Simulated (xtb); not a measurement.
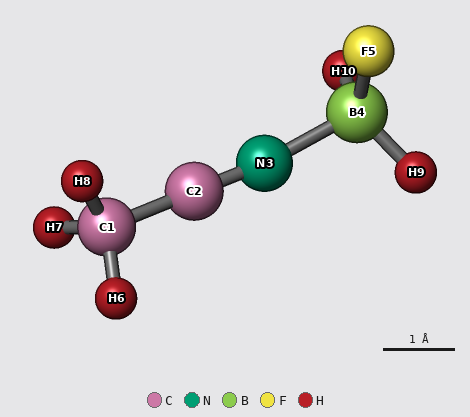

Fig. 1: The starting structure (ball-and-stick view, seen at a tilt; atoms are numbered from 1 in the order of the input).

C$_{2}$H$_{5}$BFN: geometry relaxation (part 1 of 4)

The run: geometry relaxation of C$_{2}$H$_{5}$BFN, SMILES CC#[N+][BH2-]F. Method and program: GFN1-xTB (xtb 6.7.1).

The geometry comes from this level: GFN2-xTB.

## Input (struc.xyz)
```
10

C     -1.091040    -1.685060     0.156900
C     -0.258430    -0.527010     0.127690
N      0.426520     0.392450     0.116880
B      1.141370     1.714760    -0.134530
F      0.364590     2.337330    -1.109890
H     -1.685990    -1.696650     1.070200
H     -0.475790    -2.583720     0.110960
H     -1.756680    -1.660930    -0.706140
H      1.113830     2.294520     0.906350
H      2.221630     1.414290    -0.538420
```

Launch command:
```bash
xtb --chrg 0 --ohess vtight --gfn 1 -P 1 -- struc.xyz > out.txt 2> xtb.err
```

## Log
```
* xtb version 6.7.1
   ID    Z sym.   atoms
    1    6 C      1, 2
    2    7 N      3
    3    5 B      4
    4    9 F      5
    5    1 H      6-10

           -------------------------------------------------
          |                Calculation Setup                |
           -------------------------------------------------

          program call               : xtb --chrg 0 --ohess vtight --gfn 1 -P 1 -- struc.xyz
          coordinate file            : struc.xyz
          omp threads                :                     1

           -------------------------------------------------
          |                 G F N 1 - x T B                 |
           -------------------------------------------------

      * Hamiltonian:
        H0-scaling (s, p, d)           1.850000    2.250000    2.000000
        zeta-weighting                 0.000000
      * Dispersion:
        s8                             2.400000
        a1                             0.630000
        a2                             5.000000
        s9                             0.000000
      * Repulsion:
        kExp                           1.500000
        rExp                           1.000000
      * Coulomb:
        alpha                          2.000000
        third order                    atomic
        anisotropic                    false
      * Halogen bond correction:
        rad-scale                      1.300000
        damping                        0.440000

          ...................................................
          :                      SETUP                      :
          :.................................................:
          :  # basis functions                  30          :
          :  # atomic orbitals                  30          :
          :  # shells                           20          :
          :  # electrons                        28          :
          :  # halogen bonds                     0          :
          :  max. iterations                   250          :
          :  Hamiltonian                  GFN1-xTB          :
          :  restarted?                      false          :
          :  GBSA solvation                  false          :
          :  PC potential                    false          :
          :  electronic temp.          300.0000000     K    :
          :  accuracy                    1.0000000          :
          :  -> integral cutoff          0.2500000E+02      :
          :  -> integral neglect         0.1000000E-07      :
          :  -> SCF convergence          0.1000000E-05 Eh   :
          :  -> wf. convergence          0.2000000E-04 e    :
          :  Broyden damping             0.4000000          :
          :  net charge                          0          :
          :  unpaired electrons                  0          :
          ...................................................

 iter      E             dE          RMSdq      gap      omega  full diag
   1    -16.7851844 -0.167852E+02  0.824E+00    6.37       0.0  T
   2    -16.8406870 -0.555026E-01  0.492E+00    4.09       1.0  T
   3    -16.8371944  0.349262E-02  0.146E+00    2.98       1.0  T
   4    -16.8473951 -0.102007E-01  0.477E-01    2.95       1.0  T
   5    -16.8482806 -0.885466E-03  0.139E-01    3.34       1.0  T
   6    -16.8484407 -0.160139E-03  0.276E-02    3.22       1.1  T
   7    -16.8484469 -0.613410E-05  0.281E-03    3.25      11.2  T
   8    -16.8484469 -0.493953E-07  0.479E-04    3.25      66.0  T
   9    -16.8484469 -0.343064E-09  0.158E-04    3.25     199.9  T
  10    -16.8484469  0.503846E-10  0.137E-04    3.25     230.5  T

   *** convergence criteria satisfied after 10 iterations ***

         #    Occupation            Energy/Eh            Energy/eV
      -------------------------------------------------------------
         1        2.0000           -0.8163056             -22.2128
       ...           ...                  ...                  ...
         8        2.0000           -0.5455296             -14.8446
         9        2.0000           -0.5436167             -14.7926
        10        2.0000           -0.5079666             -13.8225
        11        2.0000           -0.4773644             -12.9897
        12        2.0000           -0.4672563             -12.7147
        13        2.0000           -0.4362697             -11.8715
        14        2.0000           -0.3991582             -10.8616 (HOMO)
        15                         -0.2797041              -7.6111 (LUMO)
        16                         -0.2717398              -7.3944
        17                         -0.1918989              -5.2218
        18                         -0.1197414              -3.2583
        19                         -0.1184466              -3.2231
       ...                                ...                  ...
        30                          1.2823287              34.8939
      -------------------------------------------------------------
                  HL-Gap            0.1194541 Eh            3.2505 eV
             Fermi-level           -0.3394311 Eh           -9.2364 eV

 SCC (total)                   0 d,  0 h,  0 min,  0.006 sec
 SCC setup                      ...        0 min,  0.000 sec (  1.527%)
 Dispersion                     ...        0 min,  0.000 sec (  0.718%)
 classical contributions        ...        0 min,  0.000 sec (  0.289%)
 integral evaluation            ...        0 min,  0.001 sec ( 23.296%)
 iterations                     ...        0 min,  0.002 sec ( 28.897%)
 molecular gradient             ...        0 min,  0.002 sec ( 43.109%)
 printout                       ...        0 min,  0.000 sec (  2.038%)

         :::::::::::::::::::::::::::::::::::::::::::::::::::::
         ::                     SUMMARY                     ::
         :::::::::::::::::::::::::::::::::::::::::::::::::::::
         :: total energy             -16.635343177451 Eh    ::
         :: gradient norm              0.023620185697 Eh/a0 ::
         :: HOMO-LUMO gap              3.250511613024 eV    ::
         ::.................................................::
         :: SCC energy               -16.848446914959 Eh    ::
         :: -> electrostatic           0.049552680648 Eh    ::
         :: repulsion energy           0.215527808091 Eh    ::
         :: dispersion energy         -0.002424070582 Eh    ::
         :: halogen bond corr.         0.000000000000 Eh    ::
         :: add. restraining           0.000000000000 Eh    ::
         :: total charge              -0.000000000000 e     ::
         :::::::::::::::::::::::::::::::::::::::::::::::::::::

      -----------------------------------------------------------
     |                   =====================                   |
     |                        A N C O P T                        |
     |                   =====================                   |
     |               Approximate Normal Coordinate               |
     |                Rational Function Optimizer                |
      -----------------------------------------------------------
      -----------------------------------------------------------
     |                   =====================                   |
     |                        A N C O P T                        |
     |                   =====================                   |
     |               Approximate Normal Coordinate               |
     |                Rational Function Optimizer                |
      -----------------------------------------------------------

          ...................................................
          :                      SETUP                      :
          :.................................................:
          :   optimization level         verytight          :
          :   max. optcycles                   200          :
          :   ANC micro-cycles                  20          :
          :   degrees of freedom                24          :
          :.................................................:
          :   RF solver                   davidson          :
          :   write xtbopt.log                true          :
          :   linear?                        false          :
          :   energy convergence         0.1000000E-06 Eh   :
          :   grad. convergence          0.2000000E-03 Eh/α :
          :   maxmium RF displ.          1.0000000          :
          :   Hlow (freq-cutoff)         0.1000000E-01      :
          :   Hmax (freq-cutoff)         5.0000000          :
          :   S6 in model hess.         20.0000000          :
          ...................................................

generating ANC from exact Hessian ...
Using Lindh-Hessian (1995)
 Shifting diagonal of input Hessian by    8.5671198504535667E-003
 Lowest  eigenvalues of input Hessian
    0.000000    0.000000    0.000000    0.000000    0.000000    0.000000
    0.010000    0.010035    0.015163    0.029200    0.040866    0.058785
    0.063787    0.084198    0.096081    0.115164    0.120567    0.130963
 Highest eigenvalues
    0.832005    1.119359    1.165261    1.210006    1.357027    2.748400

........................................................................
.............................. CYCLE    1 ..............................
........................................................................

 iter      E             dE          RMSdq      gap      omega  full diag
   1    -16.8484469 -0.168484E+02  0.109E-05    3.25       0.0  T
   2    -16.8484469 -0.632383E-12  0.453E-06    3.25    6981.8  T
   3    -16.8484469 -0.959233E-13  0.159E-06    3.25   19948.9  T
     SCC iter.                  ...        0 min,  0.001 sec
     gradient                   ...        0 min,  0.002 sec
 * total energy  :   -16.6353432 Eh     change       -0.1348432E-09 Eh
   gradient norm :     0.0236192 Eh/α   predicted     0.0000000E+00 (-100.00%)
   displ. norm   :     0.1481320 α      lambda       -0.1846246E-02
   maximum displ.:     0.1327094 α      in ANC's #5, #15, #12, ...

........................................................................
.............................. CYCLE    2 ..............................
........................................................................

 iter      E             dE          RMSdq      gap      omega  full diag
   1    -16.8412638 -0.168413E+02  0.670E-02    3.20       0.0  T
   2    -16.8412675 -0.369524E-05  0.378E-02    3.19       1.0  T
   3    -16.8412676 -0.107572E-07  0.215E-02    3.20       1.5  T
   4    -16.8412689 -0.139294E-05  0.303E-03    3.20      10.4  T
   5    -16.8412690 -0.248579E-07  0.147E-04    3.20     215.7  T
   6    -16.8412690 -0.670326E-10  0.192E-05    3.20    1645.5  T
     SCC iter.                  ...        0 min,  0.001 sec
     gradient                   ...        0 min,  0.002 sec
 * total energy  :   -16.6366045 Eh     change       -0.1261330E-02 Eh
   gradient norm :     0.0199436 Eh/α   predicted    -0.9433807E-03 ( -25.21%)
   displ. norm   :     0.0889847 α      lambda       -0.8000070E-03
   maximum displ.:     0.0605996 α      in ANC's #5, #15, #12, ...

........................................................................
.............................. CYCLE    3 ..............................
........................................................................

 iter      E             dE          RMSdq      gap      omega  full diag
   1    -16.8386659 -0.168387E+02  0.708E-02    3.24       0.0  T
   2    -16.8386704 -0.452781E-05  0.401E-02    3.24       1.0  T
   3    -16.8386709 -0.407372E-06  0.229E-02    3.25       1.4  T
   4    -16.8386723 -0.143562E-05  0.327E-03    3.24       9.7  T
   5    -16.8386723 -0.320239E-07  0.237E-04    3.24     133.5  T
   6    -16.8386723 -0.348386E-09  0.449E-05    3.24     704.6  T
   7    -16.8386723 -0.462563E-11  0.351E-06    3.24    9004.7  T
     SCC iter.                  ...        0 min,  0.001 sec
     gradient                   ...        0 min,  0.002 sec
 * total energy  :   -16.6371175 Eh     change       -0.5129517E-03 Eh
   gradient norm :     0.0105279 Eh/α   predicted    -0.4031696E-03 ( -21.40%)
   displ. norm   :     0.0546721 α      lambda       -0.2459147E-03
   maximum displ.:     0.0266010 α      in ANC's #5, #3, #15, ...

........................................................................
.............................. CYCLE    4 ..............................
........................................................................

 iter      E             dE          RMSdq      gap      omega  full diag
   1    -16.8387750 -0.168388E+02  0.435E-02    3.27       0.0  T
   2    -16.8387795 -0.452993E-05  0.249E-02    3.27       1.3  T
   3    -16.8387811 -0.153046E-05  0.134E-02    3.28       2.4  T
   4    -16.8387813 -0.229866E-06  0.289E-03    3.28      11.0  T
   5    -16.8387813 -0.244151E-07  0.247E-04    3.28     128.0  T
   6    -16.8387813 -0.540396E-09  0.528E-05    3.28     598.7  T
   7    -16.8387813 -0.114397E-10  0.251E-06    3.28   12611.4  T
     SCC iter.                  ...        0 min,  0.001 sec
     gradient                   ...        0 min,  0.002 sec
 * total energy  :   -16.6372849 Eh     change       -0.1674381E-03 Eh
   gradient norm :     0.0064747 Eh/α   predicted    -0.1233271E-03 ( -26.34%)
   displ. norm   :     0.0474643 α      lambda       -0.1407099E-03
   maximum displ.:     0.0291709 α      in ANC's #4, #6, #17, ...

........................................................................
.............................. CYCLE    5 ..............................
........................................................................

 iter      E             dE          RMSdq      gap      omega  full diag
   1    -16.8395103 -0.168395E+02  0.365E-02    3.29       0.0  T
   2    -16.8395165 -0.618933E-05  0.198E-02    3.30       1.6  T
   3    -16.8395180 -0.150617E-05  0.953E-03    3.31       3.3  T
   4    -16.8395181 -0.135614E-06  0.337E-03    3.31       9.4  T
   5    -16.8395181 -0.220620E-07  0.333E-04    3.31      95.0  T
   6    -16.8395181 -0.841720E-09  0.578E-05    3.31     547.1  T
   7    -16.8395181 -0.136282E-10  0.113E-06    3.31   27896.0  T
     SCC iter.                  ...        0 min,  0.001 sec
     gradient                   ...        0 min,  0.002 sec
 * total energy  :   -16.6373575 Eh     change       -0.7258734E-04 Eh
   gradient norm :     0.0037006 Eh/α   predicted    -0.7051312E-04 (  -2.86%)
   displ. norm   :     0.0333900 α      lambda       -0.4071439E-04
   maximum displ.:     0.0277259 α      in ANC's #3, #4, #7, ...

........................................................................
.............................. CYCLE    6 ..............................
........................................................................

 iter      E             dE          RMSdq      gap      omega  full diag
   1    -16.8402099 -0.168402E+02  0.113E-02    3.31       0.0  T
   2    -16.8402110 -0.108343E-05  0.526E-03    3.32       6.0  T
   3    -16.8402111 -0.149358E-06  0.229E-03    3.32      13.8  T
   4    -16.8402112 -0.238155E-07  0.115E-03    3.32      27.4  T
   5    -16.8402112 -0.140116E-08  0.156E-04    3.32     202.6  T
   6    -16.8402112 -0.597566E-10  0.276E-05    3.32    1147.0  T
     SCC iter.                  ...        0 min,  0.001 sec
     gradient                   ...        0 min,  0.002 sec
 * total energy  :   -16.6373760 Eh     change       -0.1849336E-04 Eh
   gradient norm :     0.0020136 Eh/α   predicted    -0.2037769E-04 (  10.19%)
   displ. norm   :     0.0068379 α      lambda       -0.6528945E-05
   maximum displ.:     0.0047971 α      in ANC's #4, #3, #6, ...

........................................................................
.............................. CYCLE    7 ..............................
........................................................................

 iter      E             dE          RMSdq      gap      omega  full diag
   1    -16.8402258 -0.168402E+02  0.384E-03    3.32       0.0  T
   2    -16.8402259 -0.648240E-07  0.205E-03    3.32      15.4  T
   3    -16.8402259 -0.100259E-07  0.117E-03    3.32      27.1  T
   4    -16.8402259 -0.343905E-08  0.334E-04    3.32      94.6  T
   5    -16.8402259 -0.180716E-09  0.155E-05    3.32    2043.7  T
   6    -16.8402259 -0.127898E-11  0.276E-06    3.32   11440.6  T
     SCC iter.                  ...        0 min,  0.001 sec
     gradient                   ...        0 min,  0.004 sec
 * total energy  :   -16.6373808 Eh     change       -0.4813951E-05 Eh
   gradient norm :     0.0009981 Eh/α   predicted    -0.3262928E-05 ( -32.22%)
   displ. norm   :     0.0151074 α      lambda       -0.4423494E-05
   maximum displ.:     0.0122321 α      in ANC's #4, #6, #18, ...
```

The xtb run behind this (10 atoms in its input) took 0.42 s of wall time on one thread of Intel Xeon Platinum 8488C (Sapphire Rapids). The host was shared, so the time is rough.
